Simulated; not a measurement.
## CsPbCl3: single-point calculation

CsPbCl3 (Pm-3m, 5 atoms in the cell), computed with DFT r2SCAN, scalar-relativistic, plane waves, PAW, no spin polarisation.

It belongs to a series of runs on one base structure; here: bands on a fine mesh, Fermi surface.

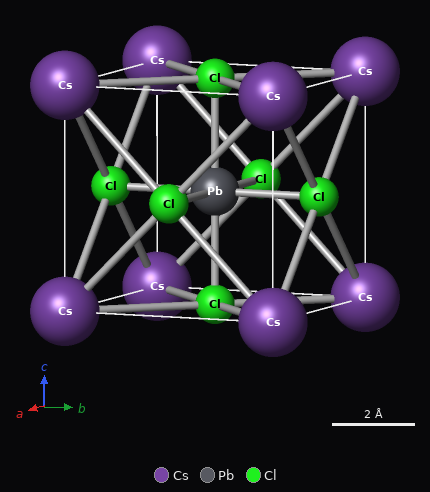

The input geometry (ball-and-stick view of the cell of the calculation, seen slightly off an axis). An atom can appear more than once, as a periodic image.

## Summary

```json
{"quantity": "outcome", "value": "converged"}
{"quantity": "space group (tolerance 0.01 Å)", "value": "Pm-3m (221)"}
{"quantity": "electrons treated", "value": "44"}
{"quantity": "free energy", "value": "−20866.1487 eV"}
{"quantity": "Fermi energy", "value": "5.064 eV"}
{"quantity": "gap on the k-point mesh", "value": "2.29 eV"}
{"quantity": "pressure", "value": "0.99 GPa"}
{"quantity": "largest force (length of the vector)", "value": "under 0.001 eV/Å"}
{"quantity": "hardware", "value": "8 threads of AMD EPYC (Zen 3), 32 GiB of memory available, shared host"}
{"quantity": "wall time", "value": "10 s (CPU time 63 s)"}
{"quantity": "peak memory", "value": "1.1 GiB"}
```

Spin–orbit coupling is left out, which matters for Pb.

## Input file
```yaml
crystal:
  lattice:
    - [5.6050019085, 0.0, 0.0]
    - [0.0, 5.6050019085, 0.0]
    - [0.0, 0.0, 5.6050019085]
  atoms:
    - { symbol: Cs, position: [0.0, 0.0, 0.0] }
    - { symbol: Pb, position: [0.5, 0.5, 0.5] }
    - { symbol: Cl, position: [0.0, 0.5, 0.5] }
    - { symbol: Cl, position: [0.5, 0.5, 0.0] }
    - { symbol: Cl, position: [0.5, 0.0, 0.5] }
basis:
  ecutwfc: 500
  ecutrho_ratio: 4
kpoints:
  mp_grid: { grid: [6, 6, 6] }
hamiltonian:
  xc: r2scan
scf:
  occupations: { method: gaussian, width: 0.05 }
output:
  forces: true
  stress: true
  eigenvalues: true
  eigenstates:
    nscf_kmesh: { grid: [8, 8, 8] }
    de_dk: true
    e_range: [-2.5, 4.789824284717]
  write_density: true
  write_potential: true
  elf: true
  volumetric_format: npy
```

Run as:
```bash
dft run input.yaml --threads 8 --pin off --max-ram 15360MiB --backend cpu --events-out ev --progress --plain --runs-dir out
```

## What the program printed
```
Engine: dft, x86_64-unknown-linux-gnu
Pseudopotentials: kind: paw
Pseudopotential: Cs, paw, valence charge 9, recommended cutoff 500 eV (meta_gga), Cs.paw
Pseudopotential: Pb, paw, valence charge 14, recommended cutoff 500 eV (meta_gga), Pb.paw
Pseudopotential: Cl, paw, valence charge 7, recommended cutoff 500 eV (meta_gga), Cl.paw
Functional definition: r2SCAN
  parameter k0 = 0.174
  parameter k1 = 0.065
  parameter a1 = 4.9479
  exchange = r2scan_x(k0 = k0, k1 = k1, a1 = a1)
  correlation = r2scan_c
Crystal: 5 atoms, lattice volume = 176.087 Å³
Basis set: ecut = 500 eV, 4457 PW (Γ), exchange–correlation on 180×180×180 points (64 copies of the dense FFT grid, shifted against one another)
Bands: 27, of which v1, the nominal top of the filled ones, is band 22 counted from 1 (21 counted from 0)
Symmetry: 48 space group operations
Space group: Pm-3m (ITA 221), of the structure as read, at distance tolerance 5.6e-5 Å
k-points: 20 of 216
Non-local potential: Cs, projectors of the file, l = 0: 3, l = 1: 2, l = 2: 2, l = 3: 2
Non-local potential: Pb, projectors of the file, l = 0: 2, l = 1: 2, l = 2: 2, l = 3: 2
Non-local potential: Cl, projectors of the file, l = 0: 2, l = 1: 2, l = 2: 2
PAW form: soft (Blöchl's): semilocal exchange-correlation on the pseudo side does not see the compensation charge
PAW frozen core: Cs, regenerated for the run's functional (the file was generated under x = pbe(κ = 0.804, μ = 0.2195149727645171), c = pbe(β = 0.06672455060314922))
PAW frozen core: Pb, regenerated for the run's functional (the file was generated under x = pbe(κ = 0.804, μ = 0.2195149727645171), c = pbe(β = 0.06672455060314922))
PAW frozen core: Cl, regenerated for the run's functional (the file was generated under x = pbe(κ = 0.804, μ = 0.2195149727645171), c = pbe(β = 0.06672455060314922))
PAW one-centre angular grid: Cs, 302 points (default); XC on 160 Gauss nodes
PAW one-centre angular grid: Pb, 590 points (default); XC on 160 Gauss nodes
PAW one-centre angular grid: Cl, 302 points (default); XC on 160 Gauss nodes
Initial density: superposition of atomic densities (neutral atoms: chi_scale 0, normalization atom), corrected by the library's trained network
Initial wavefunctions: pseudopotential atomic-orbital guess
Functional: x = r2scan, c = r2scan; τ floored in thin density (d = 2e-4 eV/Å³)
SCF iter   1: F=—  HF=-20866.124143 eV  |F-HF|=—  |Δ(HF+E_count)|=         —  Δρ=4.54e-3  dr2=2.39e-2  dr2_τ=5.67e-3  ethr=1.77e-3  ⟨swp⟩=7.8  Hψ=2786  notcnv=0
preconditioner: auto → Resta (q_TF=auto, 2.165 Å⁻¹)  ε∞=2.7  [insulator: Δε(μ)=2.244 eV  Ē_g=14.077 eV  σ=0.050 eV  W_gap=1.00  n_scr=26 (ndim 8)  ℏωp=18.1 eV  f_vac=0.060  D(μ)=0.00/eV (n_scr^D=0)  ε∞_Penn≈2.7]
SCF iter   2: F=—  HF=-20866.149383 eV  |F-HF|=—  |Δ(HF+E_count)|=   2.52e-2  Δρ=2.02e-3  dr2=5.16e-3  dr2_τ=2.34e-4  ethr=5.43e-5  ⟨swp⟩=2.5  Hψ=1230  notcnv=0  defer=20
SCF iter   3: F=—  HF=-20866.148735 eV  |F-HF|=—  |Δ(HF+E_count)|=   6.48e-4  Δρ=5.51e-4  dr2=3.94e-4  dr2_τ=5.05e-5  ethr=1.17e-5  ⟨swp⟩=2.2  Hψ=800  notcnv=0  defer=20
SCF iter   4: F=—  HF=-20866.148763 eV  |F-HF|=—  |Δ(HF+E_count)|=   2.84e-5  Δρ=8.60e-5  dr2=1.13e-5  dr2_τ=1.13e-6  ethr=8.94e-7  ⟨swp⟩=2.1  Hψ=827  notcnv=0  defer=20
SCF iter   5: F=—  HF=-20866.148772 eV  |F-HF|=—  |Δ(HF+E_count)|=   8.66e-6  Δρ=1.79e-5  dr2=5.12e-7  dr2_τ=3.24e-8  ethr=2.56e-8  ⟨swp⟩=2.2  Hψ=949  notcnv=0  defer=20
SCF iter   6: F=—  HF=-20866.148736 eV  |F-HF|=—  |Δ(HF+E_count)|=   3.55e-5  Δρ=2.81e-6  dr2=2.41e-8  dr2_τ=1.05e-9  ethr=1.16e-9  ⟨swp⟩=2.0  Hψ=951  notcnv=0  defer=20
SCF iter   7: F=—  HF=-20866.148736 eV  |F-HF|=—  |Δ(HF+E_count)|=   6.94e-9  Δρ=6.63e-7  dr2=1.88e-9  dr2_τ=8.85e-11  ethr=5.48e-11  ⟨swp⟩=2.0  Hψ=927  notcnv=0  defer=20
SCF iter   8: F=—  HF=-20866.148736 eV  |F-HF|=—  |Δ(HF+E_count)|=  4.77e-10  Δρ=1.93e-7  dr2=8.09e-11  dr2_τ=1.10e-11  ethr=4.28e-12  ⟨swp⟩=2.0  Hψ=959  notcnv=0  defer=20
SCF iter   9: F=-20866.148736 eV  HF=-20866.148736 eV  |F-HF|=3.64e-12  |Δ(HF+E_count)|=  7.64e-11  Δρ=3.29e-8  dr2=2.34e-12  dr2_τ=7.70e-14  ethr=1.00e-12  ⟨swp⟩=12.3  Hψ=3230  notcnv=0
SCF 1 converged in 9 iterations: F = -20866.148736 eV  dr2 = 2.34e-12
  greatest PAW one-centre occupation: 0.982 electrons in one spin orbital (limit 2), on the Pb atom at site 1 (counted from 0), in its partial waves of l = 2
NSCF: frozen V_eff on 35 k-points
SCF converged after 9 iterations
Free energy (F): -20866.148736 eV
Harris-Foulkes:  -20866.148736 eV  (|F-HF|=3.64e-12)
Internal energy: -20866.148736 eV  (E = F + TS)
E sigma→0 (E₀):  -20866.148736 eV
Fermi energy:    5.063865 eV
--- Per-component energies (eV) ---
  E_band       = -260.504380
  E_kinetic    = 911.671651
  E_local      = -2666.740601  (includes V_loc(G=0)·N_el)
  E_nonlocal   = 465.155948
  E_hartree    = 1011.178268
  E_xc         = -685.311502
  E_vxc        = -689.857914  (∫ρ·V_xc dr)
  E_paw        = -17522.510302  (= ΣΔE_a)
  E_vpaw       = -342.049067  (= ΣTr[D̂ρ^β])
  E_aug_tail   = 0.000133  (compensation charges beyond the density's cutoff)
  E_vtau       = 38.958936  (kinetic-family band-sum trace: ∫τ·v_τ [+ j·A + Jᵃ·Aᵃ] dr)
  E_ewald      = -2380.198493
  E_core_change = 0.606161  (= ΣΔE_core)
  E_smearing   = -0.000000  (= −TS)
  E_closure    = 0.000000  (closes the sum)
  Σ components = -20866.148736   (vs F -20866.148736, Δ=0.00e0)
--- Forces (eV/Å), atoms counted from 1 ---
  atom   1  Cs     0.00000000     0.00000000     0.00000000
  atom   2  Pb     0.00000000     0.00000000     0.00000000
  atom   3  Cl     0.00000000    -0.00000000    -0.00000000
  atom   4  Cl     0.00000000    -0.00000000    -0.00000000
  atom   5  Cl     0.00000000    -0.00000000     0.00000000
  max |Σ_I F_I| component: 5.21e-29 eV/Å
--- Stress (GPa, compression-positive) ---
        0.986400       0.000000       0.000000
        0.000000       0.986400       0.000000
        0.000000       0.000000       0.986400
  P = ⅓ Tr σ = 0.9864 GPa (9.864 kbar)
--- Band table (eV; the first three rows and the last of 20) ---
  k-point 0: bands = ["-18.1076", "-13.5609", "-13.5609", "-13.2888", "-13.2888", "-13.2888", "-12.0142", "-11.1018", "-11.1018", "-4.5566", "-4.5566", "-4.5566", "-2.7348", "-0.9756", "-0.9756", "-0.9756", "1.0527", "1.0527", "1.0527", "1.1649", "1.1649", "1.1649", "7.7071", "8.5130", "8.5130", "9.5088", "9.5088"]
  k-point 1: bands = ["-18.1070", "-13.5609", "-13.5316", "-13.2892", "-13.2892", "-13.2888", "-11.9805", "-11.1858", "-11.1013", "-4.5520", "-4.5511", "-4.5511", "-3.1406", "-0.9566", "-0.9566", "-0.3396", "1.0240", "1.0286", "1.0286", "1.1372", "1.1372", "1.1879", "7.9682", "8.7114", "8.7125", "9.5961", "9.5961"]
  k-point 2: bands = ["-18.1058", "-13.5607", "-13.4710", "-13.2900", "-13.2900", "-13.2888", "-11.8719", "-11.3972", "-11.1002", "-4.5431", "-4.5400", "-4.5400", "-3.6234", "-0.9174", "-0.9174", "0.3947", "0.9681", "0.9803", "0.9803", "1.0815", "1.0815", "1.5948", "8.0793", "8.7640", "9.1735", "9.3075", "9.6691"]
  k-point 19: bands = ["-18.1015", "-13.3521", "-13.3521", "-13.2921", "-13.2921", "-13.2921", "-11.5888", "-11.5888", "-11.5888", "-5.3399", "-4.6114", "-4.6114", "-4.6114", "0.4779", "0.4779", "0.4779", "0.9459", "0.9459", "1.4918", "1.4918", "1.4918", "3.9196", "6.2094", "6.2094", "6.2094", "9.5604", "9.9142"]
--- Fermi surface from the table of eigenstates not read: on its mesh, or on one of the eight of every second point, the electrons fill whole bands (an insulator's do; a metal wants a denser output.eigenstates.nscf_kmesh) ---
```

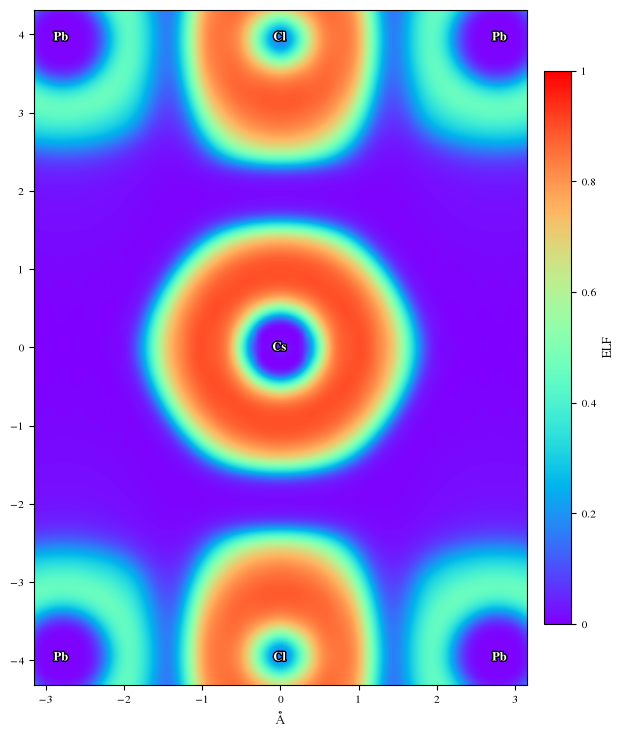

Electron localisation function on the (11̄0) plane of the conventional cell. The section cuts through Cs, Pb and Cl sites. Pb–Cl (2.80 Å): the ELF peaks at about 0.85 in the valence shell of Cl, 0.8 Å from its nucleus, and drops to about 0.15 between the two atoms. Cs–Cl (3.96 Å): the ELF is about 0 at the midpoint (ionic bonding with no shared pair). The strong features right at Cs lie inside the PAW spheres (semicore, d or f shells) and say nothing about bonding. Core electrons are frozen (PAW), so the fields are smoothed inside the atomic spheres.

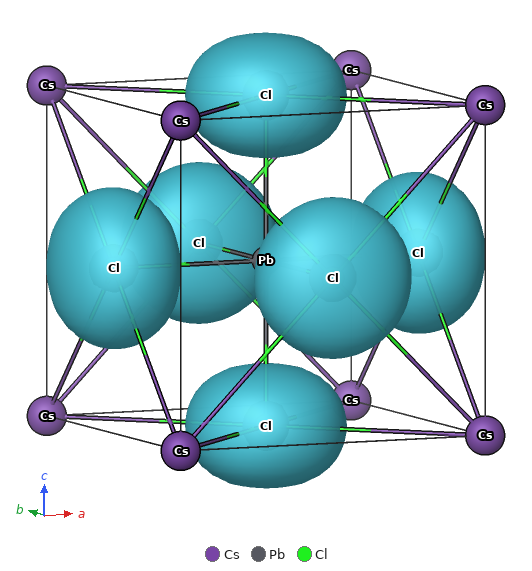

Isosurface of the electron localisation function at 0.7 (cyan), seen slightly off an axis. Core shells and regions of very low density are left out. Sticks mark near contacts. The outline is the cell set on symmetry axes. Values along the shortest contacts: Pb–Cl (2.80 Å): the ELF peaks at about 0.85 in the valence shell of Cl, 0.8 Å from its nucleus, and drops to about 0.15 between the two atoms. Cs–Cl (3.96 Å): the ELF is about 0 at the midpoint (two separate closed shells).
